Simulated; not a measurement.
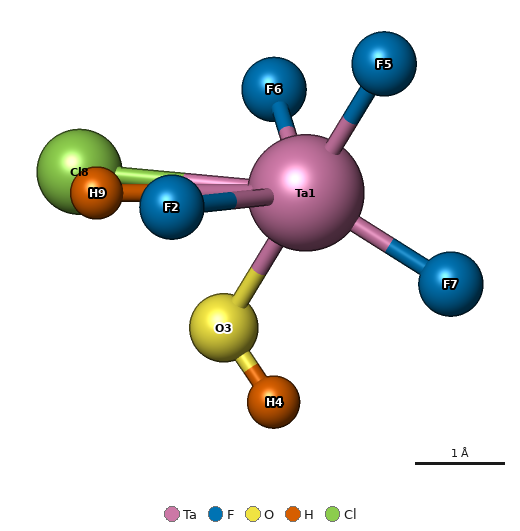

**Figure 1.** The starting structure (ball-and-stick view, seen at a tilt; atoms are numbered from 1 in the order of the input). Sticks mark near contacts.

Geometry relaxation, with input and output: TaH$_{2}$ClOF$_{4}$

TaH$_{2}$ClOF$_{4}$, computed with RKS PBE-D4/def2-SVP.

The input holds or restrains some coordinates. It belongs to a series of runs on one base structure; here: pulled along the bonds that form and break, towards end A. Figures and captions count atoms from 1; the log counts them from 0 in places.

Output:
```
The last accepted step is kept in [file] (removed where the run ends without a failure and the disk answers)
Engine: dft, x86_64-unknown-linux-gnu
Functional definition: PBE
  parameter kappa = 0.804
  parameter beta = 0.06672455060314922
  exchange = pbe_x(kappa = kappa, mu = beta*pi^2/3)
  correlation = pbe_c(beta = beta)
1350 factors; their error is unknown
mean field evaluation 1: about -26981.5269 eV, gradient 9.0e1 eV
mean field evaluation 2: about -26602.1340 eV, gradient 3.5e2 eV
mean field evaluation 4: about -26991.8987 eV, gradient 5.3e1 eV
mean field evaluation 8: about -26996.9434 eV, gradient 2.0e0 eV
mean field evaluation 16: about -26996.8736 eV, gradient 1.3e-2 eV
mean field -26996.87364378 eV, -992.1168072708 hartree, gradient 5.9e-5 eV, S^2 0.000000; 0 other end points of the search recorded, 0 dependent functions left out
the calculation of the forces begins
reference -26996.87370954 eV, -992.1168096875 hartree; 38, 38 occupied and 92, 92 virtual orbitals, 1350 factors
relax step   1: F+E_penalty+E_count = -26997.06776171 eV  Δ(F+E_penalty+E_count) = +0.000e0 eV  max|allowed force component| = 3.851e0 eV/Å  E_restraint = 26.89945204 eV  max|allowed force component, restraints' pulls added| = 2.820e1 eV/Å  Δτ_max = 0.0000 Å  (34 SCF iters, accepted)
  distance Ta 0 - Cl 7 = 2.7700 Å
  distance H 8 - F 1 = 1.3048 Å
  distance Ta 0 - F 1 = 2.2800 Å
  distance H 8 - Cl 7 = 1.8129 Å
these checks for a lower state are left out or cut short: starts, cluster_reference, orbital_swaps, neighbouring_geometries, increment
1350 factors; their error is unknown
mean field evaluation 32: about -26997.4981 eV, gradient 1.6e-5 eV
mean field -26997.49810745 eV, -992.1397558874 hartree, gradient 1.6e-5 eV, S^2 0.000000; 0 other end points of the search recorded, 0 dependent functions left out
[... from here on the field's lines of each further geometry are left out, up to the last ...]
relax step   2: F+E_penalty+E_count = -26997.69043320 eV  Δ(F+E_penalty+E_count) = -6.227e-1 eV  max|allowed force component| = 4.418e0 eV/Å  E_restraint = 12.53348736 eV  max|allowed force component, restraints' pulls added| = 2.038e1 eV/Å  Δτ_max = 0.1938 Å  (43 SCF iters, accepted)
relax step   3: F+E_penalty+E_count = -26998.47490247 eV  Δ(F+E_penalty+E_count) = -7.845e-1 eV  max|allowed force component| = 5.237e0 eV/Å  E_restraint = 4.15372229 eV  max|allowed force component, restraints' pulls added| = 1.009e1 eV/Å  Δτ_max = 0.1949 Å  (40 SCF iters, accepted)
relax step   4: F+E_penalty+E_count = -26999.40749900 eV  Δ(F+E_penalty+E_count) = -9.326e-1 eV  max|allowed force component| = 4.239e0 eV/Å  E_restraint = 0.68138628 eV  max|allowed force component, restraints' pulls added| = 3.998e0 eV/Å  Δτ_max = 0.1949 Å  (37 SCF iters, accepted)
relax step   5: F+E_penalty+E_count = -26999.96442870 eV  Δ(F+E_penalty+E_count) = -5.569e-1 eV  max|allowed force component| = 1.064e0 eV/Å  E_restraint = 0.04216377 eV  max|allowed force component, restraints' pulls added| = 1.071e0 eV/Å  Δτ_max = 0.1946 Å  (35 SCF iters, accepted)
relax step   6: F+E_penalty+E_count = -27000.24013882 eV  Δ(F+E_penalty+E_count) = -2.757e-1 eV  max|allowed force component| = 9.440e-1 eV/Å  E_restraint = 0.01542587 eV  max|allowed force component, restraints' pulls added| = 8.416e-1 eV/Å  Δτ_max = 0.2000 Å  (36 SCF iters, accepted)
relax step   7: F+E_penalty+E_count = -27000.38242552 eV  Δ(F+E_penalty+E_count) = -1.423e-1 eV  max|allowed force component| = 8.123e-1 eV/Å  E_restraint = 0.01471902 eV  max|allowed force component, restraints' pulls added| = 7.500e-1 eV/Å  Δτ_max = 0.2000 Å  (36 SCF iters, accepted)
relax step   8: F+E_penalty+E_count = -27000.40772069 eV  Δ(F+E_penalty+E_count) = -2.530e-2 eV  max|allowed force component| = 6.823e-1 eV/Å  E_restraint = 0.01789496 eV  max|allowed force component, restraints' pulls added| = 4.640e-1 eV/Å  Δτ_max = 0.1618 Å  (36 SCF iters, accepted)
relax step   9: F+E_penalty+E_count = -27000.44503890 eV  Δ(F+E_penalty+E_count) = -3.732e-2 eV  max|allowed force component| = 7.474e-1 eV/Å  E_restraint = 0.01882409 eV  max|allowed force component, restraints' pulls added| = 1.609e-1 eV/Å  Δτ_max = 0.2000 Å  (36 SCF iters, accepted)
relax step  10: F+E_penalty+E_count = -27000.43927710 eV  Δ(F+E_penalty+E_count) = +5.762e-3 eV  max|allowed force component| = 9.010e-1 eV/Å  E_restraint = 0.02203982 eV  max|allowed force component, restraints' pulls added| = 6.682e-1 eV/Å  Δτ_max = 0.1954 Å  (36 SCF iters, rejected (line search))
relax step  11: F+E_penalty+E_count = -27000.45598177 eV  Δ(F+E_penalty+E_count) = -1.094e-2 eV  max|allowed force component| = 7.899e-1 eV/Å  E_restraint = 0.01753804 eV  max|allowed force component, restraints' pulls added| = 7.059e-2 eV/Å  Δτ_max = 0.0977 Å  (31 SCF iters, accepted)
relax step  12: F+E_penalty+E_count = -27000.45993912 eV  Δ(F+E_penalty+E_count) = -3.957e-3 eV  max|allowed force component| = 8.103e-1 eV/Å  E_restraint = 0.01733275 eV  max|allowed force component, restraints' pulls added| = 7.551e-1 eV/Å  Δτ_max = 0.0990 Å  (36 SCF iters, accepted)
relax step  13: F+E_penalty+E_count = -27000.47035244 eV  Δ(F+E_penalty+E_count) = -1.041e-2 eV  max|allowed force component| = 8.397e-1 eV/Å  E_restraint = 0.01654721 eV  max|allowed force component, restraints' pulls added| = 4.929e-1 eV/Å  Δτ_max = 0.1498 Å  (36 SCF iters, accepted)
relax step  14: F+E_penalty+E_count = -27000.47200403 eV  Δ(F+E_penalty+E_count) = -1.652e-3 eV  max|allowed force component| = 8.354e-1 eV/Å  E_restraint = 0.01674294 eV  max|allowed force component, restraints' pulls added| = 4.011e-1 eV/Å  Δτ_max = 0.0356 Å  (30 SCF iters, accepted)
relax step  15: F+E_penalty+E_count = -27000.46634371 eV  Δ(F+E_penalty+E_count) = +5.660e-3 eV  max|allowed force component| = 8.914e-1 eV/Å  E_restraint = 0.01179299 eV  max|allowed force component, restraints' pulls added| = 2.076e-1 eV/Å  Δτ_max = 0.0766 Å  (31 SCF iters, rejected (line search))
the calculation of the forces begins
reference -27000.29771614 eV, -992.2426396090 hartree; 38, 38 occupied and 92, 92 virtual orbitals, 1350 factors
relax step  16: F+E_penalty+E_count = -27000.47468203 eV  Δ(F+E_penalty+E_count) = -2.678e-3 eV  max|allowed force component| = 8.474e-1 eV/Å  E_restraint = 0.01626265 eV  max|allowed force component, restraints' pulls added| = 1.070e-1 eV/Å  Δτ_max = 0.0383 Å  (30 SCF iters, accepted)
  distance Ta 0 - Cl 7 = 3.6660 Å
  distance H 8 - F 1 = 2.1193 Å
  distance Ta 0 - F 1 = 1.9204 Å
  distance H 8 - Cl 7 = 1.3388 Å
1350 factors; their error is unknown
mean field evaluation 160: about -27000.2977 eV, gradient 8.0e-5 eV
```

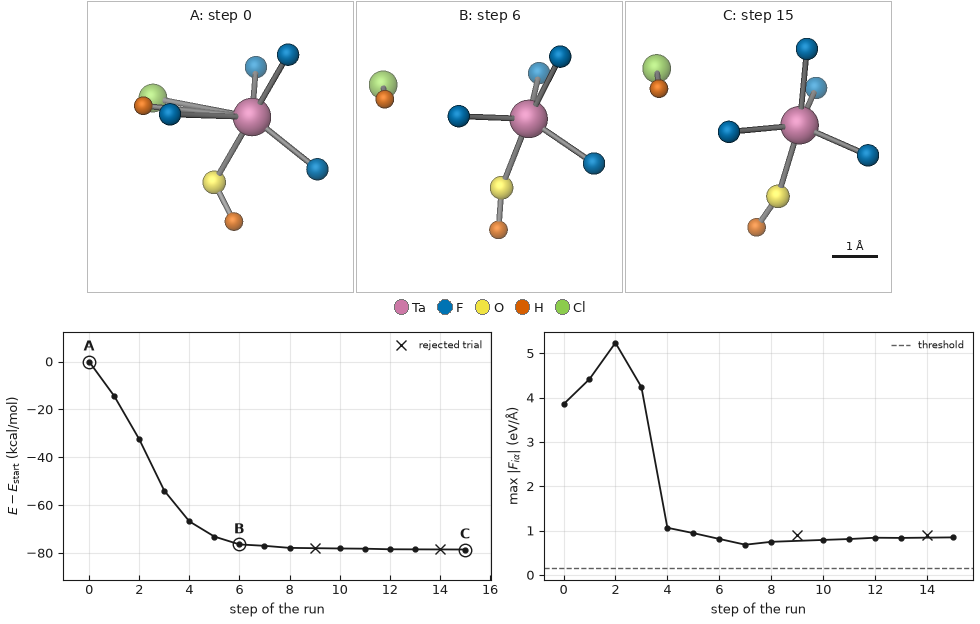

**Figure 2.** Frames of the restrained relaxation (ball-and-stick view, seen at a tilt) above the curves, on which the letters mark them (the first geometry is step 0 here and step 1 in the log).

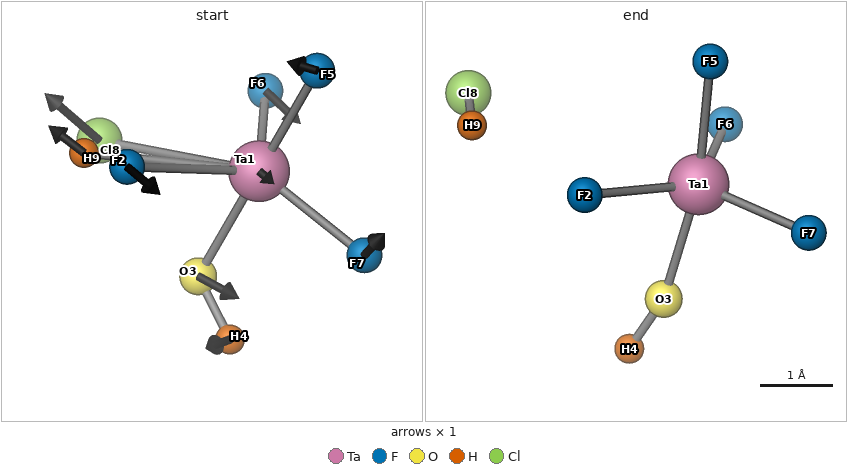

**Figure 3.** Before (left) and after (right) the restrained relaxation, at one scale (ball-and-stick view, seen at a tilt). The black arrows give the displacements, at true length. The energy falls by 78.6 kcal/mol in 15 geometry steps. The largest force component goes from 3.9 to 0.85 eV/Å. The line search rejected the trial steps at points 9, 14 (counted from 0) and went back. Cl8 moves most after the best rigid fit: 1.09 Å. Largest moves by element: Cl 1.09 Å, O 0.70 Å, F 0.68 Å, H 0.65 Å, Ta 0.28 Å. Distances before and after: Ta1–Cl8 2.770 → 3.666 Å, Ta1–H9 2.464 → 3.266 Å, Cl8–H9 1.813 → 1.339 Å, Ta1–F2 2.280 → 1.920 Å. New bonds form: Cl8–H9 (1.81 → 1.34 Å). Bonds break: Ta1–Cl8 (2.77 → 3.67 Å). Among the angles that change: Ta1–O3–H4 109.5° → 164.3°, F2–Ta1–F6 120.0° → 133.2°, O3–Ta1–F5 180.0° → 169.5°. (Atoms are counted from 1 in the order of the input.)

```
mean field -27000.29765050 eV, -992.2426371966 hartree, gradient 1.7e-5 eV, S^2 0.000000; 1 other end points of the search recorded, 0 dependent functions left out
the calculation of the forces begins
reference -27000.29771614 eV, -992.2426396090 hartree; 38, 38 occupied and 92, 92 virtual orbitals, 1350 factors
Total energy: -27000.47474767 eV, -992.2491453977 hartree
Atom 0 at    -0.141738    -0.226644     0.002054 Å, force     0.327941     0.062238    -0.029835 eV/Å
Atom 1 at     1.761001    -0.294838     0.253101 Å, force    -0.260631     0.045250    -0.024681 eV/Å
Atom 2 at    -0.361198    -0.641106     1.830895 Å, force    -0.004883    -0.007872     0.034552 eV/Å
Atom 3 at    -0.297581    -0.658765     2.795779 Å, force     0.000788     0.005227     0.047543 eV/Å
Atom 4 at     0.294347     0.440293    -1.726849 Å, force    -0.010124    -0.000713     0.030127 eV/Å
Atom 5 at    -1.405412     1.158774     0.121108 Å, force     0.002299     0.005402    -0.002281 eV/Å
Atom 6 at    -0.885425    -1.809422    -0.653400 Å, force     0.005159     0.011504    -0.008691 eV/Å
Atom 7 at     1.694939     2.705450     1.214092 Å, force     0.442205    -0.847420    -0.306555 eV/Å
Atom 8 at     2.407867     1.637958     0.834021 Å, force    -0.502754     0.726384     0.259821 eV/Å
Dipole moment:     0.085879    -0.252300     0.623157 e Å
```

Trajectory as extended XYZ (Å, eV, eV/Å), 12 of the 16 frames kept, from step=1 to step=16:
```
9
Properties=species:S:1:pos:R:3:forces:R:3 step=1 energy=-26997.06776
Ta    0.0000    0.0000    0.0000    0.4090   3.1184   1.9724
F     2.2800    0.0000    0.0000   -2.4189   1.0421   0.7095
O     0.0000    0.0000    2.0200   -1.0060  -3.8506  -1.1864
H    -0.2547   -0.9174    2.3571    0.0802   0.7853  -0.0127
F     0.0000    0.0000   -1.9300    0.3127  -0.1683   0.7979
F    -0.9650    1.6714    0.0000   -1.0645  -2.7159  -1.6108
F    -0.9650   -1.6714    0.0000    0.7744   1.3432   0.1782
Cl    0.8734    2.1650    1.4909    3.7843   0.2587  -1.0886
H     2.0981    1.0641    0.7328   -0.8711   0.1869   0.2404
9
Properties=species:S:1:pos:R:3:forces:R:3 step=2 energy=-26997.69043
Ta    0.0162   -0.0908   -0.0620    1.2981   4.4178   3.8399
F     2.1953   -0.0817   -0.0563   -3.0036   0.2194   0.1469
O    -0.0047   -0.0281    1.9957   -0.5479  -2.4042  -2.1254
H    -0.2568   -0.9184    2.3599    0.0444   0.4538   0.1080
F     0.0033   -0.0040   -1.9374    0.1320  -0.2240  -0.5270
F    -0.9641    1.6308   -0.0143    0.2930  -3.1398  -1.0676
F    -0.9658   -1.6743    0.0005    0.1014  -0.0123  -0.1595
Cl    1.0207    2.2739    1.5541    3.2562  -1.0366  -1.4781
H     2.0227    1.2043    0.8306   -1.5735   1.7261   1.2627
9
Properties=species:S:1:pos:R:3:forces:R:3 step=4 energy=-26999.40750
Ta    0.0254   -0.2066   -0.1139    0.5820   4.2391   3.0759
F     1.9770   -0.2323   -0.1521   -1.4191  -0.1151   0.0440
O    -0.0087   -0.0786    1.9054   -0.1079  -1.2015  -1.8113
H    -0.2559   -0.9102    2.3655    0.0516   0.2466   0.1740
F    -0.0014   -0.0136   -1.9794   -0.0721  -0.2611  -0.8026
F    -0.9192    1.5111   -0.0416    0.8252  -2.2126  -0.5056
F    -0.9869   -1.7302   -0.0184   -0.5153  -1.1984  -0.2961
Cl    1.2691    2.4802    1.6770    1.3369  -0.8251  -0.8474
H     1.9674    1.4920    1.0283   -0.6813   1.3280   0.9690
9
Properties=species:S:1:pos:R:3:forces:R:3 step=5 energy=-26999.96443
Ta   -0.0251   -0.1865   -0.0958    0.7717   0.8399   0.6573
F     1.8906   -0.2095   -0.1225   -0.5572   0.0277  -0.0015
O    -0.0178   -0.1353    1.8452   -0.2951  -1.0073  -0.3515
H    -0.2587   -0.9217    2.3798    0.1361   0.3572   0.1723
F    -0.0135   -0.0432   -1.9977   -0.0482  -0.3682  -0.1389
F    -0.9204    1.4404   -0.0793   -0.3097   0.1614  -0.1434
F    -0.9952   -1.7845   -0.0588   -0.0650  -0.2104  -0.2305
Cl    1.4181    2.5965    1.7236    0.7522  -0.8644  -0.7064
H     1.9888    1.5554    1.0762   -0.3850   1.0643   0.7426
9
Properties=species:S:1:pos:R:3:forces:R:3 step=6 energy=-27000.24014
Ta   -0.0679   -0.1409   -0.0858    0.4336   0.1834   0.5144
F     1.8449   -0.1251   -0.1095   -0.4273   0.0777   0.1938
O    -0.1871   -0.2347    1.8489    0.0986  -0.8416  -0.4565
H    -0.2392   -0.9184    2.5561    0.0123   0.5723  -0.3296
F    -0.0096   -0.0763   -1.9984   -0.0160  -0.2466   0.2478
F    -1.0819    1.4143   -0.1342   -0.2547   0.2552   0.0193
F    -0.9232   -1.8068   -0.1959   -0.0099  -0.0220  -0.1299
Cl    1.5457    2.6174    1.6855    0.6370  -0.9225  -0.6077
H     2.1850    1.5823    1.1042   -0.4735   0.9440   0.5483
9
Properties=species:S:1:pos:R:3:forces:R:3 step=8 energy=-27000.40772
Ta   -0.1086   -0.1716   -0.0565    0.2582   0.1883  -0.0224
F     1.7995   -0.0261    0.0456   -0.3255  -0.1860  -0.0354
O    -0.2285   -0.5106    1.7961   -0.0172  -0.1858   0.4640
H    -0.2819   -0.8759    2.6994    0.0337   0.1747  -0.3679
F     0.1077   -0.0755   -1.9425    0.0757   0.0574  -0.0607
F    -1.2020    1.3421   -0.0616   -0.0519   0.0261   0.0267
F    -1.0559   -1.7577   -0.3960    0.0469  -0.1080   0.0073
Cl    1.6033    2.6685    1.5163    0.6265  -0.6490  -0.3191
H     2.4333    1.7184    1.0699   -0.6464   0.6823   0.3075
9
Properties=species:S:1:pos:R:3:forces:R:3 step=9 energy=-27000.44504
Ta   -0.1219   -0.1776   -0.0248    0.3373  -0.1085  -0.0563
F     1.7902   -0.1678    0.1526   -0.3942   0.0064  -0.0214
O    -0.2943   -0.5688    1.8155    0.0004  -0.0090   0.0537
H    -0.2663   -0.8717    2.7347   -0.0045   0.0341  -0.0270
F     0.1953    0.0941   -1.8827    0.0216   0.0600   0.0583
F    -1.2236    1.3344    0.0275   -0.0350  -0.0361  -0.0018
F    -1.0092   -1.7674   -0.4917    0.0698   0.1137   0.0395
Cl    1.6253    2.7394    1.3579    0.5026  -0.7474  -0.2818
H     2.3714    1.6970    0.9817   -0.4982   0.6868   0.2368
9
Properties=species:S:1:pos:R:3:forces:R:3 step=11 energy=-27000.45598
Ta   -0.1288   -0.1879   -0.0160    0.3410   0.0344  -0.0121
F     1.7805   -0.1990    0.1858   -0.3566   0.0112  -0.0210
O    -0.3194   -0.5783    1.8232    0.0048  -0.0511   0.0179
H    -0.2724   -0.8455    2.7523   -0.0059   0.0436  -0.0051
F     0.2228    0.1823   -1.8509    0.0104   0.0245   0.0560
F    -1.2714    1.2955    0.0514   -0.0139  -0.0376  -0.0004
F    -0.9763   -1.7790   -0.5300    0.0349   0.0499   0.0151
Cl    1.6456    2.7394    1.3053    0.4971  -0.7899  -0.2802
H     2.3861    1.6842    0.9496   -0.5118   0.7149   0.2297
9
Properties=species:S:1:pos:R:3:forces:R:3 step=12 energy=-27000.45994
Ta   -0.1376   -0.1997   -0.0090    0.2776   0.0193  -0.1438
F     1.7679   -0.2252    0.2196   -0.2989   0.0160  -0.0110
O    -0.3439   -0.6216    1.8198    0.0599  -0.0828   0.7551
H    -0.2702   -0.7828    2.7857   -0.0591   0.1198  -0.6890
F     0.2594    0.2672   -1.8156   -0.0263   0.0183   0.1318
F    -1.3286    1.2485    0.0763    0.0448  -0.0521   0.0047
F    -0.9547   -1.7839   -0.5821    0.0440   0.0511   0.0040
Cl    1.6655    2.7331    1.2613    0.4850  -0.8103  -0.2761
H     2.4090    1.6761    0.9148   -0.5271   0.7207   0.2243
9
Properties=species:S:1:pos:R:3:forces:R:3 step=13 energy=-27000.47035
Ta   -0.1449   -0.2184    0.0088    0.4008   0.1999  -0.4182
F     1.7589   -0.2726    0.2538   -0.2643   0.0086   0.0282
O    -0.3627   -0.6328    1.8298   -0.0278  -0.0679   0.2486
H    -0.2851   -0.7297    2.7890   -0.0001   0.0157   0.0446
F     0.3043    0.3909   -1.7440   -0.0708  -0.0427   0.1264
F    -1.3817    1.1911    0.1049    0.0026  -0.0120   0.0209
F    -0.9164   -1.7962   -0.6296    0.0173   0.0102  -0.0037
Cl    1.6854    2.7243    1.2054    0.4563  -0.8397  -0.2791
H     2.4092    1.6550    0.8527   -0.5140   0.7279   0.2324
9
Properties=species:S:1:pos:R:3:forces:R:3 step=15 energy=-27000.46634 accepted=F
Ta   -0.1448   -0.2346    0.0007    0.3755   0.1035   0.1330
F     1.7543   -0.3024    0.2841   -0.2854   0.0497  -0.1560
O    -0.3680   -0.6390    1.8354   -0.0411  -0.0447  -0.0034
H    -0.2997   -0.6395    2.8024   -0.0019   0.0158  -0.0698
F     0.2944    0.4547   -1.7211    0.0265  -0.0325   0.1170
F    -1.4079    1.1510    0.1263   -0.0105  -0.0046  -0.0242
F    -0.8743   -1.8154   -0.6773    0.0002   0.0182   0.0391
Cl    1.6942    2.6844    1.2427    0.5181  -0.8914  -0.4218
H     2.4186    1.6526    0.7778   -0.5814   0.7858   0.3861
9
Properties=species:S:1:pos:R:3:forces:R:3 step=16 energy=-27000.47468
Ta   -0.1417   -0.2266    0.0021    0.3279   0.0622  -0.0298
F     1.7610   -0.2948    0.2531   -0.2606   0.0452  -0.0247
O    -0.3612   -0.6411    1.8309   -0.0049  -0.0079   0.0346
H    -0.2976   -0.6588    2.7958    0.0008   0.0052   0.0475
F     0.2943    0.4403   -1.7268   -0.0101  -0.0007   0.0301
F    -1.4054    1.1588    0.1211    0.0023   0.0054  -0.0023
F    -0.8854   -1.8094   -0.6534    0.0052   0.0115  -0.0087
Cl    1.6949    2.7054    1.2141    0.4422  -0.8474  -0.3066
H     2.4079    1.6380    0.8340   -0.5028   0.7264   0.2598
```

This output came from the following input.

Input:
```yaml
crystal:
  periodic: [false, false, false]
  atoms:
    - { symbol: Ta, position_ang: [0.0, 0.0, 0.0] }
    - { symbol: F, position_ang: [2.28, 0.0, 0.0] }
    - { symbol: O, position_ang: [0.0, 0.0, 2.02] }
    - { symbol: H, position_ang: [-0.2547, -0.9174, 2.3571] }
    - { symbol: F, position_ang: [0.0, 0.0, -1.93] }
    - { symbol: F, position_ang: [-0.965, 1.6714, 0.0] }
    - { symbol: F, position_ang: [-0.965, -1.6714, 0.0] }
    - { symbol: Cl, position_ang: [0.8734, 2.165, 1.4909] }
    - { symbol: H, position_ang: [2.0981, 1.0641, 0.7328] }
basis:
  gaussian: { orbitals: def2-SVP }
hamiltonian:
  xc: pbe
  dispersion: d4
relax:
  f_tol: 0.15
  max_steps: 25
  restrain:
    - { distance: [0, 7], at: 3.67, k: 30.0 }
    - { distance: [8, 1], at: 2.12, k: 30.0 }
    - { distance: [0, 1], at: 1.93, k: 30.0 }
    - { distance: [8, 7], at: 1.37, k: 30.0 }
```

Launch command:
```bash
dft run input.yaml --threads 4 --pin off --max-ram 5120MiB --backend cpu --events-out ev --progress --plain --runs-dir out
```

Key numbers:

- outcome: converged under the restraints of the input
- total energy: −27000.4747 eV
- mean-field energy: −27000.2977 eV
- largest force (length of the vector) at the end, held atoms and coordinates included: 1.004 eV/Å
- hardware: 4 threads of Intel Xeon (Sapphire Rapids), 32 GiB of memory available, shared host
- wall time: 21 s (CPU time 73 s)
- peak memory: 0.22 GiB
